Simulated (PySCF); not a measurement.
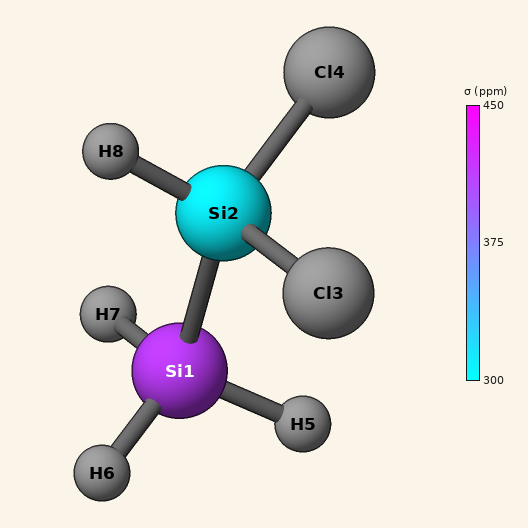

Atoms are coloured by their isotropic NMR shieldings (Si only, the others grey). Computed geometry: PBE0-D3(BJ)/def2-SVP optimisation. No frequency run is at hand to confirm it as a minimum. Properties computed with GIAO WP04/pcSseg-2 NMR shielding, non-relativistic, gas phase (PySCF 2.14.0).

List the isotropic NMR shieldings of the Si atoms.

| atom | σ (ppm) |
| --- | --- |
| Si1 | 413.4 |
| Si2 | 307.2 |

The WP04/pcSseg-2 NMR shielding run behind this (8 atoms in its input) took 20 s of wall time on one thread of Arm Neoverse V1, with a peak memory of 1 GiB. The host was shared with other jobs, which can slow a run.
